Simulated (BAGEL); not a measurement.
**One shape, several levels: N2 (nitrogen)**

We compute a comparison of 3 runs (HF/def2-SVP, B3LYP/6-31G*, RI-MP2/6-31G*) of N2 (nitrogen). 

The results are computed with BAGEL 1.2.2.

2 further runs of the same task are left out: 1 that didn't finish, 1 set aside as unsound or not needed.

### 1 The system as given

N2 has 2 atoms, charge 0, and is taken as a singlet. As SMILES, `N#N`. The coordinates come from a PBE0-D4/def2-TZVP relaxation.

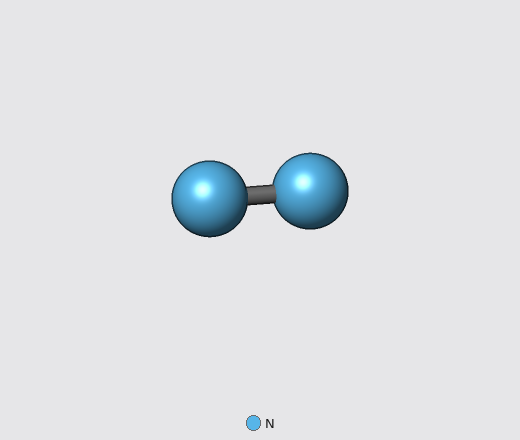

Viewed from a chosen angle; nitrogen blue.

### 2 A single-point energy at HF/def2-SVP (run 1)

Contents of input.json:

```json
{ "bagel" : [

{
  "title" : "molecule",
  "basis" : "svp",
  "df_basis" : "qzvpp-jkfit",
  "angstrom" : true,
  "geometry" : [
    { "atom" : "N", "xyz" : [    0.465500,   -0.150300,    0.239800 ] },
    { "atom" : "N", "xyz" : [   -0.465500,    0.150300,   -0.239800 ] }
  ]
},
{ "title" : "hf", "charge" : 0, "df" : false },
{ "title" : "print", "file" : "orbitals.molden", "orbitals" : true }

]}
```

Started as:

```sh
$ BAGEL_NUM_THREADS=1 BAGEL input.json > input.out
```

Output:

```text
* using 1 threads per process

  ===============================================================
  ===============================================================

  *** Geometry ***

  { "atom" : "N", "xyz" : [      0.879668,     -0.284026,      0.453156 ] },
  { "atom" : "N", "xyz" : [     -0.879668,      0.284026,     -0.453156 ] },

  Number of auxiliary basis functions:      154

  Since a DF basis is specified, we compute 2- and 3-index integrals:
    o Being stored without compression. Storage requirement is 0.001 GB

  Number of basis functions:       28
  Number of electrons      :       14

    * METHOD: MOLECULE                             0.02

  *** RHF ***

  === Nuclear Repulsion ===
    23.7983417694

      * DIIS with orbital gradients will be used.

  === RHF iteration (svp) ===
      0       -108.01453692          0.05694989           0.01
      1       -108.82391589          0.01463552           0.01
      2       -108.85092404          0.00602886           0.01
      3       -108.85297601          0.00235512           0.01
      4       -108.85328776          0.00042984           0.01
      5       -108.85330492          0.00005515           0.01
      6       -108.85330524          0.00001030           0.01
      7       -108.85330525          0.00000179           0.01
      8       -108.85330525          0.00000038           0.01
      9       -108.85330525          0.00000012           0.01
     10       -108.85330525          0.00000005           0.01
     11       -108.85330525          0.00000000           0.01
    * SCF iteration converged.

    * Permanent dipole moment:
           (    0.000000,    -0.000000,     0.000000) a.u.

    * METHOD: HF                                   0.12

    * METHOD: PRINT                                0.00

  ===============================================================
```

It took 0.56 s on 1 thread of AMD EPYC 7R43 (Zen 3), shared host; peak memory 0.077 GiB.

### 3 Energy and gradient at B3LYP/6-31G(d) (density fitting with qzvpp-jkfit, Cartesian functions) (run 2)

Contents of dft.json:

```json
{ "bagel" : [

{
  "title" : "molecule",
  "basis" : "6-31gs.json",
  "df_basis" : "qzvpp-jkfit",
  "angstrom" : true,
  "cartesian" : true,
  "geometry" : [
    { "atom" : "N", "xyz" : [    0.465500,   -0.150300,    0.239800 ] },
    { "atom" : "N", "xyz" : [   -0.465500,    0.150300,   -0.239800 ] }
  ]
},
{
  "title" : "force",
  "method" : [
    { "title" : "ks", "xc_func" : "b3lyp" }
  ]
}

]}
```

The basis set 6-31G* is read from a file made from the Basis Set Exchange's data (not shown).

Started as:

```sh
$ BAGEL_NUM_THREADS=1 BAGEL dft.json > dft.out
```

Output:

```text
* using 1 threads per process

  ===============================================================
  ===============================================================

  Cartesian basis functions are used
  *** Geometry ***

  { "atom" : "N", "xyz" : [      0.879668,     -0.284026,      0.453156 ] },
  { "atom" : "N", "xyz" : [     -0.879668,      0.284026,     -0.453156 ] },

  Number of auxiliary basis functions:      186

  Since a DF basis is specified, we compute 2- and 3-index integrals:
    o Being stored without compression. Storage requirement is 0.001 GB

  Number of basis functions:       30
  Number of electrons      :       14

    * METHOD: MOLECULE                             0.02

  The gradients will be computed analytically.

  *** Kohn-Sham DFT ***

    * Removing 2006 points whose weight is below 1.00e-10
    * Grid points: 27806

  === Nuclear Repulsion ===
    23.7983417694

       - DIIS with orbital gradients will be used.

  === KS iteration (b3lyp / 6-31gs.json) ===
      0       -100.62727642          0.22495750           0.03
      1       -103.61130082          0.23413407           0.03
      2       -108.18074789          0.11200761           0.02
      3       -109.52279408          0.00285848           0.02
      4       -109.52336724          0.00026425           0.02
      5       -109.52337191          0.00007652           0.02
      6       -109.52337252          0.00000453           0.02
      7       -109.52337252          0.00000006           0.02
      8       -109.52337252          0.00000001           0.02
    * SCF iteration converged.

    * Permanent dipole moment:
           (   -0.000000,     0.000000,    -0.000000) a.u.

  * Nuclear energy gradient

    o Atom   0
        x         -0.0436012621
        y          0.0140780331
        z         -0.0224597527
    o Atom   1
        x          0.0436012621
        y         -0.0140780331
        z          0.0224597527
  * Gradient computed with                              0.29

    * METHOD: FORCE                                0.57

  ===============================================================
```

Wall time 0.99 s (1 thread of AMD EPYC 7R43 (Zen 3), shared host); peak memory 0.13 GiB.

### 4 Energy and forces at RI-MP2/6-31G(d) (density fitting with qzvpp-jkfit, cc-pv5z-ri for correlation, spherical functions) (run 3)

Contents of calc.json:

```json
{ "bagel" : [

{
  "title" : "molecule",
  "basis" : "6-31gs.json",
  "df_basis" : "qzvpp-jkfit",
  "angstrom" : false,
  "geometry" : [
    { "atom" : "N", "xyz" : [     0.87966751,    -0.28402584,     0.45315632 ] },
    { "atom" : "N", "xyz" : [    -0.87966751,     0.28402584,    -0.45315632 ] }
  ]
},

{
  "title" : "force",
  "method" : [
    { "title" : "mp2", "ncore" : 2, "aux_basis" : "cc-pv5z-ri" }
  ]
}

]}
```

The basis set 6-31G* is read from a file made from the Basis Set Exchange's data (not shown).

Started as:

```sh
$ BAGEL_NUM_THREADS=1 BAGEL calc.json > calc.out
```

Output:

```text
* using 1 threads per process

  ===============================================================
  ===============================================================

  *** Geometry ***

  { "atom" : "N", "xyz" : [      0.879668,     -0.284026,      0.453156 ] },
  { "atom" : "N", "xyz" : [     -0.879668,      0.284026,     -0.453156 ] },

  Number of auxiliary basis functions:      154

  Since a DF basis is specified, we compute 2- and 3-index integrals:
    o Being stored without compression. Storage requirement is 0.001 GB

[... 20 lines left out ...]
    * SCF iteration converged.
[... 1 line left out ...]
    * Permanent dipole moment:
[... 13 lines left out ...]
      MP2 correlation energy:   -0.3028149972
[... 1 line left out ...]
    * Permanent dipole moment: MP2 unrelaxed
[... 12 lines left out ...]
    * Permanent dipole moment: MP2 relaxed
           (   -0.000000,    -0.000000,     0.000000) a.u.

  * Nuclear energy gradient

    o Atom   0
        x         -0.0996021061
        y          0.0321593915
        z         -0.0513095270
    o Atom   1
        x          0.0996021061
        y         -0.0321593915
        z          0.0513095270

    * METHOD: FORCE                                0.31

  ===============================================================
```

Run time: 0.7 s. Hardware: 1 thread of AMD EPYC 7R43 (Zen 3), shared host; peak memory 0.077 GiB.

### 5 The series

| run | level | integral approximation | Cartesian functions | energy (Eh) | dipole moment (D) | wall time |
| --- | --- | --- | --- | --- | --- | --- |
| 1 | HF/def2-SVP | none | no | -108.853305 | 0.00 | 0.56 s |
| 2 | B3LYP/6-31G* (density fitting with qzvpp-jkfit, Cartesian functions) | qzvpp-jkfit | yes | -109.523373 | 0.00 | 0.99 s |
| 3 | RI-MP2/6-31G* (density fitting with qzvpp-jkfit, cc-pv5z-ri for correlation, spherical functions) | qzvpp-jkfit | no | -109.245459 | 0.00 | 0.7 s |

### 6 Outcome

| quantity | value |
| --- | --- |
| run 3: total energy | -109.24546 Eh |
| run 3: dipole moment (of the density that the program reports) | 0.00 D |
| run 3: correlation energy (2 core orbitals frozen) | -302.8 mEh |
| run 3: largest force on an atom | 5.994 eV/Å |

All runs together took 2.2 s, the longest 0.99 s.
